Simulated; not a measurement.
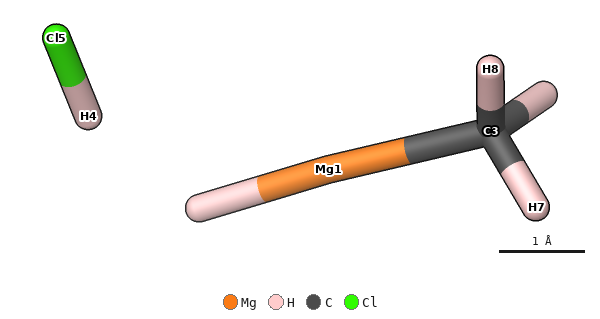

The input geometry (stick view, seen at a tilt; atoms are numbered from 1 in the order of the input). Sticks mark near contacts.

**CH5ClMg: geometry relaxation (part 1 of 2)**

CH5ClMg, computed with RKS CAM-B3LYP-D4/def2-SVP.

It belongs to a series of runs on one base structure; here: end point A relaxed. Figures and captions count atoms from 1; the log counts them from 0 in places.

What the program printed
```
The last accepted step is kept in [file] (removed where the run ends without a failure and the disk answers)
Engine: dft, x86_64-unknown-linux-gnu
Functional definition: CAM-B3LYP
  parameter alpha = 0.19
  parameter beta = 0.46
  parameter omega = 0.33/bohr
  parameter ac = 0.81
  exchange = (1 - alpha - beta)*b88_x + beta*b88_x_sr(omega) + alpha*exact_x + beta*exact_x_lr(omega)
  correlation = (1 - ac)*vwn5_c + ac*lyp_c
754 factors; integrals over basis functions are off by at most 4.1e-4 eV
293 factors; integrals over basis functions are off by at most 3.3e-6 eV
mean field evaluation 1: about -19073.4733 eV, gradient 4.2e1 eV
mean field evaluation 2: about -19072.9440 eV, gradient 4.2e1 eV
mean field evaluation 4: about -19078.0437 eV, gradient 7.0e-1 eV
mean field evaluation 8: about -19078.0675 eV, gradient 2.2e-2 eV
mean field -19078.06746116 eV, -701.1060476192 hartree, gradient 3.8e-5 eV, S^2 0.000000; 0 other end points of the search recorded, 0 dependent functions left out
the calculation of the forces begins
reference -19078.06759247 eV, -701.1060524447 hartree; 20, 20 occupied and 55, 55 virtual orbitals, 754 factors
relax step   1: F+E_penalty+E_count = -19078.15007370 eV  Δ(F+E_penalty+E_count) = +0.000e0 eV  max|allowed force component| = 4.432e-1 eV/Å  Δτ_max = 0.0000 Å  (24 SCF iters, accepted)
these checks for a lower state are left out or cut short: starts, cluster_reference, orbital_swaps, neighbouring_geometries, increment
754 factors; integrals over basis functions are off by at most 8.6e-4 eV
293 factors; integrals over basis functions are off by at most 3.3e-6 eV
mean field evaluation 16: about -19078.0157 eV, gradient 4.6e0 eV
mean field -19078.09748128 eV, -701.1071508381 hartree, gradient 1.4e-5 eV, S^2 0.000000; 0 other end points of the search recorded, 0 dependent functions left out
[... from here on the field's lines of each further geometry are left out, up to the last ...]
relax step   2: F+E_penalty+E_count = -19078.18346932 eV  Δ(F+E_penalty+E_count) = -3.340e-2 eV  max|allowed force component| = 1.375e-1 eV/Å  Δτ_max = 0.1948 Å  (29 SCF iters, accepted)
relax step   3: F+E_penalty+E_count = -19078.19158653 eV  Δ(F+E_penalty+E_count) = -8.117e-3 eV  max|allowed force component| = 2.508e-1 eV/Å  Δτ_max = 0.1945 Å  (29 SCF iters, accepted)
relax step   4: F+E_penalty+E_count = -19078.20846933 eV  Δ(F+E_penalty+E_count) = -1.688e-2 eV  max|allowed force component| = 2.446e-1 eV/Å  Δτ_max = 0.1543 Å  (28 SCF iters, accepted)
relax step   5: F+E_penalty+E_count = -19078.23365162 eV  Δ(F+E_penalty+E_count) = -2.518e-2 eV  max|allowed force component| = 2.980e-1 eV/Å  Δτ_max = 0.1710 Å  (29 SCF iters, accepted)
relax step   6: F+E_penalty+E_count = -19078.26162319 eV  Δ(F+E_penalty+E_count) = -2.797e-2 eV  max|allowed force component| = 3.282e-1 eV/Å  Δτ_max = 0.1424 Å  (30 SCF iters, accepted)
relax step   7: F+E_penalty+E_count = -19078.28676212 eV  Δ(F+E_penalty+E_count) = -2.514e-2 eV  max|allowed force component| = 3.079e-1 eV/Å  Δτ_max = 0.0948 Å  (31 SCF iters, accepted)
relax step   8: F+E_penalty+E_count = -19078.35179526 eV  Δ(F+E_penalty+E_count) = -6.503e-2 eV  max|allowed force component| = 8.157e-1 eV/Å  Δτ_max = 0.1951 Å  (28 SCF iters, accepted)
relax step   9: F+E_penalty+E_count = -19078.39918726 eV  Δ(F+E_penalty+E_count) = -4.739e-2 eV  max|allowed force component| = 2.914e0 eV/Å  Δτ_max = 0.1976 Å  (29 SCF iters, accepted)
relax step  10: F+E_penalty+E_count = -19078.99266123 eV  Δ(F+E_penalty+E_count) = -5.935e-1 eV  max|allowed force component| = 1.888e0 eV/Å  Δτ_max = 0.1910 Å  (28 SCF iters, accepted)
relax step  11: F+E_penalty+E_count = -19079.46245131 eV  Δ(F+E_penalty+E_count) = -4.698e-1 eV  max|allowed force component| = 1.217e0 eV/Å  Δτ_max = 0.1988 Å  (28 SCF iters, accepted)
relax step  12: F+E_penalty+E_count = -19079.64143744 eV  Δ(F+E_penalty+E_count) = -1.790e-1 eV  max|allowed force component| = 1.094e0 eV/Å  Δτ_max = 0.1944 Å  (28 SCF iters, accepted)
relax step  13: F+E_penalty+E_count = -19079.74702669 eV  Δ(F+E_penalty+E_count) = -1.056e-1 eV  max|allowed force component| = 7.782e-1 eV/Å  Δτ_max = 0.1964 Å  (28 SCF iters, accepted)
relax step  14: F+E_penalty+E_count = -19079.82448969 eV  Δ(F+E_penalty+E_count) = -7.746e-2 eV  max|allowed force component| = 5.682e-1 eV/Å  Δτ_max = 0.2000 Å  (28 SCF iters, accepted)
relax step  15: F+E_penalty+E_count = -19079.85809680 eV  Δ(F+E_penalty+E_count) = -3.361e-2 eV  max|allowed force component| = 5.542e-1 eV/Å  Δτ_max = 0.2000 Å  (28 SCF iters, accepted)
relax step  16: F+E_penalty+E_count = -19079.88410815 eV  Δ(F+E_penalty+E_count) = -2.601e-2 eV  max|allowed force component| = 2.930e-1 eV/Å  Δτ_max = 0.2000 Å  (28 SCF iters, accepted)
relax step  17: F+E_penalty+E_count = -19079.86822343 eV  Δ(F+E_penalty+E_count) = +1.588e-2 eV  max|allowed force component| = 9.245e-1 eV/Å  Δτ_max = 0.1959 Å  (27 SCF iters, rejected (line search))
relax step  18: F+E_penalty+E_count = -19079.90336146 eV  Δ(F+E_penalty+E_count) = -1.925e-2 eV  max|allowed force component| = 7.841e-2 eV/Å  Δτ_max = 0.0978 Å  (29 SCF iters, accepted)
relax step  19: F+E_penalty+E_count = -19079.90886716 eV  Δ(F+E_penalty+E_count) = -5.506e-3 eV  max|allowed force component| = 7.900e-2 eV/Å  Δτ_max = 0.1000 Å  (29 SCF iters, accepted)
relax step  20: F+E_penalty+E_count = -19079.91645755 eV  Δ(F+E_penalty+E_count) = -7.590e-3 eV  max|allowed force component| = 1.998e-1 eV/Å  Δτ_max = 0.1466 Å  (29 SCF iters, accepted)
relax step  21: F+E_penalty+E_count = -19079.91932029 eV  Δ(F+E_penalty+E_count) = -2.863e-3 eV  max|allowed force component| = 1.377e-1 eV/Å  Δτ_max = 0.0612 Å  (30 SCF iters, accepted)
relax step  22: F+E_penalty+E_count = -19079.92117693 eV  Δ(F+E_penalty+E_count) = -1.857e-3 eV  max|allowed force component| = 8.092e-2 eV/Å  Δτ_max = 0.0853 Å  (29 SCF iters, accepted)
the calculation of the forces begins
reference -19079.82951567 eV, -701.1708019281 hartree; 20, 20 occupied and 55, 55 virtual orbitals, 756 factors
relax step  23: F+E_penalty+E_count = -19079.92155641 eV  Δ(F+E_penalty+E_count) = -3.795e-4 eV  max|allowed force component| = 9.416e-3 eV/Å  Δτ_max = 0.0341 Å  (30 SCF iters, accepted)
```

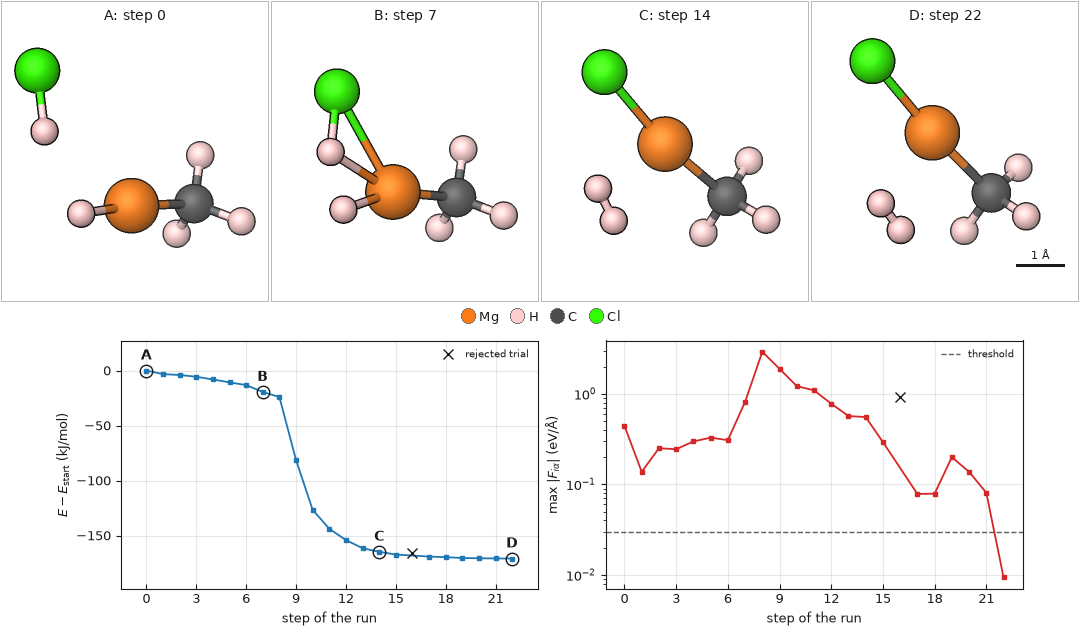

Frames of the relaxation (ball-and-stick view, seen at a tilt) above the curves, on which the letters mark them (the first geometry is step 0 here and step 1 in the log).

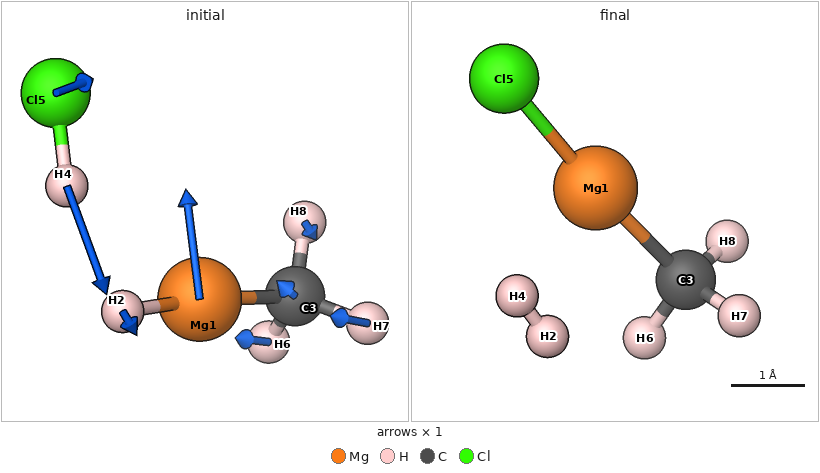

Before (left) and after (right) the relaxation, at one scale (ball-and-stick view, seen at a tilt). The blue arrows give the displacements, at true length. After 22 geometry steps the energy has fallen by 170.9 kJ/mol. Largest force component: 0.44 eV/Å at the start, 0.0094 eV/Å at the end. The line search rejected the trial step at point 16 (counted from 0) and went back. The atom that moves furthest after the best rigid fit is H4 (1.62 Å). By element the largest moves are H 1.62 Å, Mg 1.58 Å, Cl 0.88 Å, C 0.42 Å. Among the contacts that change: H4–Cl5 1.316 → 3.105 Å, Mg1–Cl5 3.726 → 2.207 Å, H2–H4 1.918 → 0.765 Å, Mg1–H2 1.717 → 2.621 Å. New bonds form: H2–H4 (1.92 → 0.77 Å), Mg1–Cl5 (3.73 → 2.21 Å). Bonds break: H4–Cl5 (1.32 → 3.11 Å), Mg1–H2 (1.72 → 2.62 Å). (Atoms are counted from 1 in the order of the input.)

```
756 factors; integrals over basis functions are off by at most 4.0e-4 eV
293 factors; integrals over basis functions are off by at most 2.4e-6 eV
mean field -19079.82939078 eV, -701.1707973382 hartree, gradient 9.8e-6 eV, S^2 0.000000; 1 other end points of the search recorded, 0 dependent functions left out
the calculation of the forces begins
reference -19079.82951567 eV, -701.1708019281 hartree; 20, 20 occupied and 55, 55 virtual orbitals, 756 factors
Total energy: -19079.92168131 eV, -701.1741889527 hartree
Atom 0 at     0.397841    -0.841768    -0.463243 Å, force    -0.003111     0.005205     0.003265 eV/Å
Atom 1 at     0.320132     1.613750    -1.375071 Å, force    -0.002306    -0.005074     0.006435 eV/Å
Atom 2 at    -0.558468    -0.169223     1.243697 Å, force    -0.006616    -0.004358     0.009416 eV/Å
Atom 3 at     0.670341     1.249479    -1.950017 Å, force     0.003760     0.000141    -0.008248 eV/Å
Atom 4 at     1.415018    -1.755120    -2.195891 Å, force     0.001110     0.001825    -0.002262 eV/Å
Atom 5 at    -1.562173     0.227587     1.016720 Å, force     0.005585    -0.002794    -0.001487 eV/Å
Atom 6 at     0.005990     0.642890     1.731590 Å, force     0.001095    -0.003121    -0.002079 eV/Å
Atom 7 at    -0.688682    -0.967494     1.992414 Å, force     0.000484     0.008176    -0.005039 eV/Å
Dipole moment:    -0.182439     0.316346     0.244509 e Å
```

Trajectory as extended XYZ (Å, eV, eV/Å), 23 frames, from step=1 to step=23
```
8
Properties=species:S:1:pos:R:3:forces:R:3 step=1 energy=-19078.15007
Mg   -0.0336    0.6596   -0.1949    0.0770  -0.0201  -0.1363
H     0.5011    1.4125   -1.6426    0.0042  -0.0912   0.0278
C    -0.7423   -0.1092    1.6056    0.0025   0.0016  -0.0342
H     1.2850    0.0271   -2.7117    0.0841  -0.3363  -0.0231
Cl    1.6513   -1.2166   -2.9385   -0.1676   0.4432   0.1561
H    -1.8393   -0.0177    1.6749   -0.0071  -0.0095   0.0122
H    -0.3223    0.4221    2.4759    0.0063  -0.0006   0.0037
H    -0.5000   -1.1777    1.7315    0.0006   0.0130  -0.0062
8
Properties=species:S:1:pos:R:3:forces:R:3 step=2 energy=-19078.18347
Mg    0.0032    0.6026   -0.2493    0.0409  -0.0998  -0.0515
H     0.5444    1.3271   -1.6991   -0.0304   0.1375   0.0131
C    -0.7245   -0.1183    1.5677   -0.0027   0.0248  -0.0158
H     1.2316    0.1120   -2.6243   -0.0582   0.0417   0.1020
Cl    1.5598   -1.1463   -2.7816    0.0187  -0.1028   0.0060
H    -1.8210   -0.0172    1.6400    0.0088  -0.0032  -0.0191
H    -0.3017    0.4257    2.4294    0.0143  -0.0010  -0.0189
H    -0.4918   -1.1856    1.7173    0.0086   0.0028  -0.0158
8
Properties=species:S:1:pos:R:3:forces:R:3 step=3 energy=-19078.19159
Mg    0.0223    0.5943   -0.2865   -0.0146  -0.1441   0.0787
H     0.5626    1.3198   -1.7343   -0.0281   0.1320   0.0111
C    -0.7089   -0.1184    1.5336    0.0001   0.0254  -0.0150
H     1.1493    0.1037   -2.4482   -0.0278   0.2240  -0.0393
Cl    1.5405   -1.1190   -2.7512    0.0282  -0.2508   0.0489
H    -1.8054   -0.0187    1.6086    0.0163   0.0045  -0.0308
H    -0.2847    0.4242    2.3957    0.0147   0.0033  -0.0316
H    -0.4758   -1.1858    1.6825    0.0112   0.0058  -0.0221
8
Properties=species:S:1:pos:R:3:forces:R:3 step=4 energy=-19078.20847
Mg    0.0331    0.5915   -0.3084    0.0188  -0.2178   0.0416
H     0.5698    1.3274   -1.7523   -0.0254   0.2447  -0.0484
C    -0.6963   -0.1252    1.5098   -0.0013   0.0253  -0.0083
H     1.1380    0.1537   -2.4502    0.0391  -0.2120   0.0149
Cl    1.4793   -1.1369   -2.6107   -0.0689   0.1351   0.0836
H    -1.7929   -0.0294    1.5870    0.0173   0.0097  -0.0266
H    -0.2709    0.4122    2.3745    0.0081   0.0061  -0.0307
H    -0.4600   -1.1932    1.6504    0.0123   0.0089  -0.0261
8
Properties=species:S:1:pos:R:3:forces:R:3 step=5 energy=-19078.23365
Mg    0.0480    0.5982   -0.3441    0.0224  -0.2869   0.0640
H     0.5732    1.3690   -1.7780    0.0108   0.2117  -0.1081
C    -0.6757   -0.1305    1.4684    0.0025   0.0112  -0.0019
H     1.0966    0.1696   -2.3670    0.0668  -0.2805  -0.0197
Cl    1.4090   -1.1572   -2.4561   -0.1236   0.2980   0.1320
H    -1.7728   -0.0455    1.5494    0.0185   0.0164  -0.0163
H    -0.2490    0.3957    2.3392   -0.0040   0.0091  -0.0277
H    -0.4293   -1.1992    1.5884    0.0067   0.0209  -0.0222
8
Properties=species:S:1:pos:R:3:forces:R:3 step=6 energy=-19078.26162
Mg    0.0649    0.5861   -0.3751    0.0226  -0.3282   0.0820
H     0.5808    1.3913   -1.8028    0.0231   0.1869  -0.1249
C    -0.6593   -0.1368    1.4363   -0.0015   0.0257   0.0050
H     1.0631    0.1885   -2.3053    0.0386  -0.0635  -0.0516
Cl    1.3477   -1.1569   -2.3276   -0.0928   0.1367   0.1351
H    -1.7563   -0.0541    1.5176    0.0153   0.0157  -0.0073
H    -0.2317    0.3872    2.3077   -0.0102   0.0076  -0.0197
H    -0.4093   -1.2054    1.5494    0.0047   0.0192  -0.0184
8
Properties=species:S:1:pos:R:3:forces:R:3 step=7 energy=-19078.28676
Mg    0.0784    0.5626   -0.3942    0.0438  -0.3079   0.0316
H     0.5859    1.4087   -1.8205    0.0265   0.1124  -0.1006
C    -0.6498   -0.1428    1.4194   -0.0076   0.0439   0.0100
H     1.0486    0.2078   -2.2824    0.0045   0.0707  -0.0381
Cl    1.3059   -1.1532   -2.2426   -0.0680   0.0544   0.1186
H    -1.7465   -0.0568    1.4982    0.0098   0.0093  -0.0001
H    -0.2219    0.3850    2.2880   -0.0107   0.0031  -0.0108
H    -0.4006   -1.2111    1.5343    0.0016   0.0142  -0.0105
8
Properties=species:S:1:pos:R:3:forces:R:3 step=8 energy=-19078.35179
Mg    0.1227    0.4540   -0.4432   -0.0377  -0.1777   0.1521
H     0.6099    1.4059   -1.8681    0.0811  -0.0404  -0.1514
C    -0.6340   -0.1549    1.3918   -0.0232   0.1234   0.0090
H     1.0160    0.2895   -2.2476   -0.1870   0.8157   0.0471
Cl    1.2163   -1.1118   -2.0744    0.1676  -0.7028  -0.0546
H    -1.7296   -0.0520    1.4623    0.0055  -0.0051  -0.0004
H    -0.2053    0.3918    2.2480   -0.0036  -0.0087  -0.0088
H    -0.3960   -1.2225    1.5313   -0.0027  -0.0043   0.0071
```

The CAM-B3LYP-D4/def2-SVP relaxation behind this (8 atoms in its input) took 37 s of wall time on 2 threads of Intel Xeon Platinum 8488C (Sapphire Rapids), with a peak memory of 0.17 GiB. Launch command: `dft run input.yaml --threads 2 --pin off --max-ram 3072MiB --backend cpu --events-out ev --progress --plain --runs-dir out`. The host was shared, so the time is rough. The program was a development build.
